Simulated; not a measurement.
# The stack of 1T-HfSTe under silicene, shifted by a third of the diagonal under a gate, part 3 of 4

How does the stack of 1T-HfSTe under silicene, shifted by a third of the diagonal take up charge from its gate?

Plane-wave DFT, PBEsol-D3(BJ), built-in PAW.

So far. Step 7 (Gated layer, added electrons -2×10¹³ per cm²): Against the uncharged case this takes -1.25 V.

**8. Gated layer, added electrons 6×10¹³ per cm²**

File input.yaml:

```yaml
crystal:
  lattice:
    - [3.7629441638, 0.0, 0.0]
    - [-1.8814720819, 3.2588052389, 0.0]
    - [0.0, 0.0, 43.3564439149]
  atoms:
    - { symbol: Te, position: [0.6666666667, 0.3333333333, 0.4255422801] }
    - { symbol: Hf, position: [0.0, 0.0, 0.4689434234] }
    - { symbol: S, position: [0.3333333333, 0.6666666667, 0.4982328615] }
    - { symbol: Si, position: [0.0, 0.0, 0.5608697805] }
    - { symbol: Si, position: [0.6666666667, 0.3333333333, 0.5744577199] }
  periodic: [true, true, false]
  symmetry: { detect: true }
total_charge: -0.073576
kpoints:
  mp_grid: { grid: [54, 54, 1] }
  band_path:
    path: [[0, 0, 0], [0.5, 0, 0], [0.33333333, 0.33333333, 0], [0, 0, 0]]
    npoints: 16
hamiltonian:
  xc: pbesol
  dispersion: d3bj
scf:
  occupations: { method: fermi_dirac, width: 0.05 }
  convergence: { dr2_threshold: 1.0e-10 }
output:
  forces: true
  eigenvalues: true
  dos: { projected: true, e_range: [-3, 3], de: 0.01 }
  write_potential: true
  write_density: true
  volumetric_format: npy
  elf: true
external_charges:
  - { charge: 0, barrier: 10, axis: 3, height: 27.906, sigma: 0.25 }
  - { charge: 0.073576, axis: 3, height: 29.406, sigma: 0.42 }
```

The run is started by

```bash
$ dft run input.yaml --threads 4 --pin off --max-ram 12288MiB --backend cpu --events-out ev --progress --plain --runs-dir out
```

Numbers of over 12 decimals in the logs are rounded to 6 here.

Output:

```text
[...]
Crystal: 5 atoms, lattice volume = 531.667 Å³
Basis set: ecut = 420 eV, 10465 PW (Γ), exchange–correlation on 54×54×600 points (8 copies of the dense FFT grid, shifted against one another)
Bands: 34, of which v1, the nominal top of the filled ones, is band 28 counted from 1 (27 counted from 0)
Symmetry: 6 space group operations
[...]
k-points: 271 of 2916 (time reversal used)
[...]
--- Band table (eV; the first three rows and the last of 271) ---
  k-point 0: bands = [... 24 lower, -3.8022, -3.8022, -2.6551, -2.6551, -2.1187, -2.1187, -1.3618, -0.4276, ... 2 higher]
  k-point 1: bands = [... 24 lower, -3.8393, -3.8113, -2.7188, -2.6869, -2.0954, -2.0851, -1.3441, -0.4212, ... 2 higher]
  k-point 2: bands = [... 24 lower, -3.9454, -3.8381, -2.8754, -2.7652, -2.0557, -2.0014, -1.2946, -0.4069, ... 2 higher]
  k-point 270: bands = [... 24 lower, -5.9695, -5.8208, -5.3555, -3.2135, -3.1358, -1.1362, -1.1089, -0.8018, ... 2 higher]
[key lines of the parts left out:]
SCF converged after 12 iterations
Free energy (F): -24631.113231 eV
Fermi energy:    -2.852147 eV
```

Wall time 3.4 min (4 threads of Arm Neoverse V2, shared host); peak memory 3.3 GiB; 13 min of CPU time.

Against the uncharged case this takes +3.55 V.

**9. Gated layer, added electrons -6×10¹³ per cm²**

input.yaml: that of step 8 with these lines changed.

```diff
@@ -13,3 +13,3 @@
   symmetry: { detect: true }
-total_charge: -0.073576
+total_charge: 0.073576
 kpoints:
@@ -35,2 +35,2 @@
   - { charge: 0, barrier: 10, axis: 3, height: 27.906, sigma: 0.25 }
-  - { charge: 0.073576, axis: 3, height: 29.406, sigma: 0.42 }
+  - { charge: -0.073576, axis: 3, height: 29.406, sigma: 0.42 }
```

Output:

```text
[...]
Crystal: 5 atoms, lattice volume = 531.667 Å³
Basis set: ecut = 420 eV, 10465 PW (Γ), exchange–correlation on 54×54×600 points (8 copies of the dense FFT grid, shifted against one another)
Bands: 34, of which v1, the nominal top of the filled ones, is band 28 counted from 1 (27 counted from 0)
Symmetry: 6 space group operations
[...]
k-points: 271 of 2916 (time reversal used)
[...]
--- Band table (eV; the first three rows and the last of 271) ---
  k-point 0: bands = [... 24 lower, -7.0960, -7.0960, -6.2812, -6.2812, -5.7362, -5.7362, -4.9439, -3.5988, ... 2 higher]
  k-point 1: bands = [... 24 lower, -7.1330, -7.1053, -6.3441, -6.3125, -5.7132, -5.7029, -4.9255, -3.5854, ... 2 higher]
  k-point 2: bands = [... 24 lower, -7.2387, -7.1325, -6.4995, -6.3900, -5.6734, -5.6197, -4.8740, -3.5592, ... 2 higher]
  k-point 270: bands = [... 24 lower, -9.5836, -9.3641, -8.9827, -6.5112, -6.2676, -4.7248, -4.6680, -4.4043, ... 2 higher]
[key lines of the parts left out:]
SCF converged after 15 iterations
Free energy (F): -24630.437667 eV
Fermi energy:    -6.605353 eV
```

It took 3.9 min on 4 threads; peak memory 3.3 GiB.

The density of states has structure finer than the step of the table below, so its rows give means over 0.25 eV, whole bins alone (the curve runs from -3 to 1.99 eV). Peaks (eV: height): -2.980: 16.1, -2.190: 6.64, -1.500: 5.10, -1.390: 4.82, -1.270: 5.52, 0.850: 6.32, 1.980: 5.36.

Table of density of states by energy, zero at the Fermi level; means over each step:

```
energy (eV)  density of states (states/eV a cell)
      -2.75                                  2.41
      -2.50                                  2.04
      -2.25                                  4.00
      -2.00                                  5.00
      -1.75                                  3.61
      -1.50                                  2.79
      -1.25                                  4.27
      -1.00                                  3.20
      -0.75                                  2.56
      -0.50                                  1.52
      -0.25                                 0.809
       0.00                                 0.409
       0.25                                  1.15
       0.50                                  1.83
       0.75                                  3.50
       1.00                                  2.37
       1.25                                  1.31
       1.50                                  2.08
       1.75                                  2.87
```

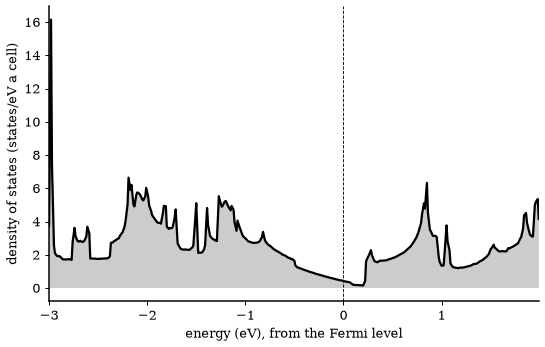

Density of states, plotted against energy.

Against the uncharged case this takes -3.82 V.

**10. The series together**

This step: plane-wave DFT, PBEsol-D3(BJ), built-in PAW; charging by gates.

The potential behind each gate is read from every run and counted from the uncharged case.

Voltage on the gate against the layer's Fermi level, from the uncharged case. Table of gate voltage by added electrons:

| added electrons (10¹³ per cm²) | gate voltage (V) |
| --- | --- |
| -6.00 | -3.82 |
| -2.00 | -1.25 |
| -0.50 | -0.307 |
| 0.00 | 0 |
| 0.50 | 0.305 |
| 2.00 | 1.21 |
| 6.00 | 3.55 |

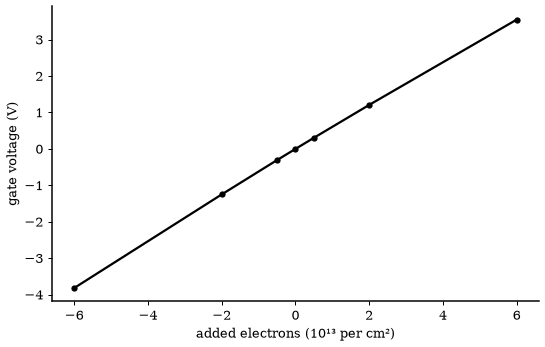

Gate voltage, plotted against added electrons.

Charge step over voltage step between neighbouring densities. Table of total capacitance by added electrons:

| added electrons (10¹³ per cm²) | total capacitance (µF/cm²) |
| --- | --- |
| -4.00 | 2.50 |
| -1.25 | 2.55 |
| -0.25 | 2.61 |
| 0.25 | 2.63 |
| 1.25 | 2.66 |
| 4.00 | 2.74 |

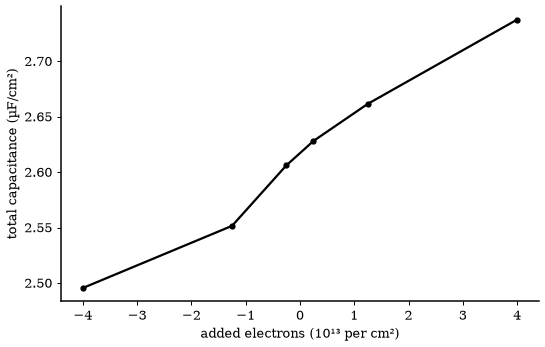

Total capacitance, plotted against added electrons.

Work function of the face away from the gate. Work function of the far face against added electrons:

```csv
added electrons (1e13 /cm²),work function of the far face (eV)
-6.00,4.86
-2.00,4.76
-0.50,4.74
0.00,4.74
0.50,4.73
2.00,4.73
6.00,4.72
```

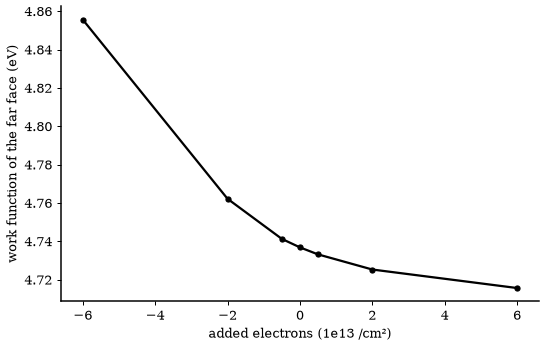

Work function of the far face against added electrons.

By hand: 10¹³ electrons per cm² are 0.001 e/Å², which by Gauss's law end a field of 0.181 V/Å. At 6×10¹³ holes per cm² the field towards a gate is 1.086 V/Å, which over the 4.5 Å from the outer atoms would drop 4.89 V; the run needs 3.82 V.

**11. Relaxing the charged layer, added electrons -6×10¹³ per cm²**

This step: plane-wave DFT, PBEsol-D3(BJ), built-in PAW.

The charged layer is pulled towards the gate and its bonds change, so the atoms are relaxed with one height held.

input.yaml, the sections that differ from step 9:

```yaml
kpoints:
  mp_grid: { grid: [18, 18, 1] }
scf:
  occupations: { method: fermi_dirac, width: 0.05 }
  convergence: { dr2_threshold: 1.0e-09 }
relax:
  f_tol: 0.003
  max_steps: 50
  constraints: [{ site: 2, fix: z }]
output:
  write_potential: true
  write_density: true
  volumetric_format: npy
# crystal, total_charge, hamiltonian, external_charges: as in step 9
```

Output:

```text
[...]
Crystal: 5 atoms, lattice volume = 531.667 Å³
Basis set: ecut = 420 eV, 10465 PW (Γ), exchange–correlation on 54×54×600 points (8 copies of the dense FFT grid, shifted against one another)
Bands: 34, of which v1, the nominal top of the filled ones, is band 28 counted from 1 (27 counted from 0)
Symmetry: 6 space group operations
[...]
k-points: 37 of 324 (time reversal used)
[...]
SCF iter   1: F=—  HF=-24631.342449 eV  |F-HF|=—  |Δ(HF+E_count)|=         —  Δρ=1.95e-2  dr2=2.92e0  ethr=3.10e-3  ⟨swp⟩=16.1  Hψ=10038  notcnv=0
[...]
SCF iter  13: F=-24630.437582 eV  HF=-24630.437582 eV  |F-HF|=6.91e-9  |Δ(HF+E_count)|=   1.71e-8  Δρ=1.95e-7  dr2=3.63e-10  ethr=1.79e-12  ⟨swp⟩=14.3  Hψ=11626  notcnv=0
SCF 1 converged in 13 iterations: F = -24630.437582 eV  dr2 = 3.63e-10
[...]
relax step   1: F+E_penalty+E_count = -24630.43758227 eV  Δ(F+E_penalty+E_count) = +0.000e0 eV  max|allowed force component| = 1.282e-1 eV/Å  Δτ_max = 0.0000 Å  (13 SCF iters, accepted)
[...]
SCF iter  11: F=-24630.437414 eV  HF=-24630.437414 eV  |F-HF|=1.27e-9  |Δ(HF+E_count)|=   1.87e-9  Δρ=1.36e-7  dr2=6.15e-11  ethr=1.79e-12  ⟨swp⟩=13.0  Hψ=10825  notcnv=0
SCF 2 converged in 11 iterations: F = -24630.437414 eV  dr2 = 6.15e-11
relax step   2: F+E_penalty+E_count = -24630.43741398 eV  Δ(F+E_penalty+E_count) = +1.683e-4 eV  max|allowed force component| = 8.789e-2 eV/Å  Δτ_max = 0.0386 Å  (11 SCF iters, rejected (line search))
SCF iter   1: F=—  HF=-24630.440016 eV  |F-HF|=—  |Δ(HF+E_count)|=         —  Δρ=8.45e-4  dr2=9.62e-3  ethr=1.56e-4  ⟨swp⟩=4.8  Hψ=3048  notcnv=0  defer=24
[...]
SCF iter  10: F=-24630.438194 eV  HF=-24630.438194 eV  |F-HF|=1.26e-9  |Δ(HF+E_count)|=   2.98e-9  Δρ=1.71e-7  dr2=2.42e-10  ethr=1.79e-12  ⟨swp⟩=13.9  Hψ=11114  notcnv=0
SCF 3 converged in 10 iterations: F = -24630.438194 eV  dr2 = 2.42e-10
relax step   3: F+E_penalty+E_count = -24630.43819426 eV  Δ(F+E_penalty+E_count) = -6.120e-4 eV  max|allowed force component| = 1.698e-2 eV/Å  Δτ_max = 0.0110 Å  (10 SCF iters, accepted)
[...]
relax step   4: F+E_penalty+E_count = -24630.43822333 eV  Δ(F+E_penalty+E_count) = -2.907e-5 eV  max|allowed force component| = 1.050e-2 eV/Å  Δτ_max = 0.0074 Å  (9 SCF iters, accepted)
[...]
relax step   5: F+E_penalty+E_count = -24630.43823893 eV  Δ(F+E_penalty+E_count) = -1.560e-5 eV  max|allowed force component| = 4.889e-3 eV/Å  Δτ_max = 0.0044 Å  (9 SCF iters, accepted)
SCF iter   1: F=—  HF=-24630.438289 eV  |F-HF|=—  |Δ(HF+E_count)|=         —  Δρ=1.84e-5  dr2=4.60e-6  ethr=6.32e-8  ⟨swp⟩=3.1  Hψ=2498  notcnv=0  defer=24
[...]
SCF iter   7: F=-24630.438241 eV  HF=-24630.438241 eV  |F-HF|=2.07e-10  |Δ(HF+E_count)|=  7.60e-10  Δρ=1.42e-7  dr2=3.34e-10  ethr=1.79e-12  ⟨swp⟩=13.4  Hψ=11071  notcnv=0
SCF 6 converged in 7 iterations: F = -24630.438241 eV  dr2 = 3.34e-10
relax step   6: F+E_penalty+E_count = -24630.43824060 eV  Δ(F+E_penalty+E_count) = -1.675e-6 eV  max|allowed force component| = 8.485e-5 eV/Å  Δτ_max = 0.0009 Å  (7 SCF iters, accepted)
[...]
the band table was solved once a step of the walk had ended and its energy, with any forces and stress, was formed, with the checks that follow a solve (8710 applications of the Hamiltonian). They found nothing against the state; the energy, forces and stress were not computed again (output.eigenvalues in the input reference)
SCF converged after 7 iterations
Free energy (F): -24630.438241 eV
[...]
Internal energy: -24630.434786 eV  (E = F + TS)
E sigma→0 (E₀):  -24630.436513 eV
Entropy (-TS):   -0.003455 eV (-0.691 meV/atom)
Fermi energy:    -6.608999 eV
[...]
--- Forces (eV/Å), atoms and charges each counted from 1 ---
  atom   1  Te     0.00000000     0.00000000    -0.00004138
  atom   2  Hf     0.00000000    -0.00000000    -0.00008485
  atom   3  S      0.00000000    -0.00000000     0.00592304
  atom   4  Si     0.00000000     0.00000000    -0.00003971
  atom   5  Si     0.00000000    -0.00000000     0.00002106
  external charge   1     0.00000000     0.00000000     0.03416675
  external charge   2     0.00000000     0.00000000    -0.03994444
  max |Σ_I F_I| component, the external charges' with the atoms': 4.66e-7 eV/Å
--- Band table (eV; the first three rows and the last of 37) ---
  k-point 0: bands = [... 24 lower, -7.0933, -7.0933, -6.2480, -6.2480, -5.7313, -5.7313, -4.9089, -3.5994, ... 2 higher]
  k-point 1: bands = [... 24 lower, -7.3971, -7.1732, -6.6748, -6.4613, -5.6409, -5.5018, -4.7659, -3.5444, ... 2 higher]
  k-point 2: bands = [... 24 lower, -7.9552, -7.3807, -7.3772, -6.7865, -5.6890, -5.1384, -4.5561, -3.6340, ... 2 higher]
  k-point 36: bands = [... 24 lower, -9.5724, -9.3546, -8.9741, -6.5190, -6.2663, -4.7389, -4.6619, -4.4048, ... 2 higher]
--- Relaxed structure (6 steps of the walk, 5 accepted, 0 SCFs on fresh bases) ---
  F+E_penalty+E_count = -24630.43824060 eV   max|allowed force component| = 8.485e-5 eV/Å
  cell:  # Å, volume = 531.6672 Å³
    - [3.762944, 0.0, 0.0]
    - [-1.881472, 3.258805, 0.0]
    - [0.0, 0.0, 43.3564439149]
  atoms:
    - { symbol: Te, position: [0.666667, 0.333333, 0.425590] }
    - { symbol: Hf, position: [1.5543122343879775e-17, -8.881784196952787e-17, 0.469192] }
    - { symbol: S, position: [0.333333, 0.666667, 0.498233] }
    - { symbol: Si, position: [1.5543122343879805e-17, -8.881784196952781e-17, 0.561082] }
    - { symbol: Si, position: [0.666667, 0.333333, 0.574675] }
```

Wall time 1.7 min (4 threads); peak memory 1.2 GiB; 6.8 min of CPU time.

Step by step:

```csv
step,energy less that of the first step (eV),largest force component (eV/Å)
1,0.0000,0.1282
2,0.0002,0.0879
3,-0.0006,0.0170
4,-0.0006,0.0105
5,-0.0007,0.0049
6,-0.0007,0.0001
```

Relaxation step 2 was tried and not accepted.

The run keeps the 6 symmetry operations that it works with, so distortions that break them were not tested.

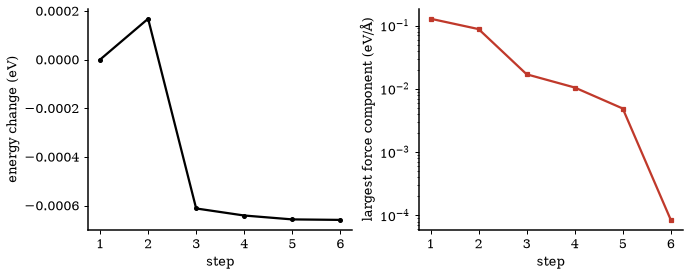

Energy and largest force along the relaxation.

The atoms that moved most (Å):

```csv
atom,dx,dy,dz,length
Hf2,0.000,0.000,0.011,0.011
Si5,0.000,0.000,0.009,0.009
Si4,0.000,0.000,0.009,0.009
```

The relaxed structure:

```xyz
5
Lattice="3.7629 0.0000 0.0000 -1.8815 3.2588 0.0000 0.0000 0.0000 43.3564" Properties=species:S:1:pos:R:3
Te    1.8815    1.0863   18.4521
Hf    0.0000    0.0000   20.3425
S     0.0000    2.1725   21.6016
Si    0.0000    0.0000   24.3265
Si    1.8815    1.0863   24.9159
```

This step gave:

* energy at zero smearing: -24630.4365 eV
* potential beyond the upper barrier and gate, less the barrier, from the Fermi level: 8.346 eV

The relaxation took 6 steps and lowered the energy by 6.6e-4 eV; the largest force on the free atoms ends at 8.5e-5 eV/Å.

[end of part 3 of 4]

[Logs are printed without paths, hosts, clocks, repeated set-up lines and the standing remarks that a program may print on its own settings, such as how far it seeks lower states.]

[Hosts, paths, dates, database ids (printed as entryN), source tags and the programs' standing remarks are cut or masked in the printed files.]

[Maps of the electrostatic potential energy from the program leave out the sawtooth potential of an applied field or a dipole correction, so their vacuum need not be flat; planar profiles and work functions include it.]
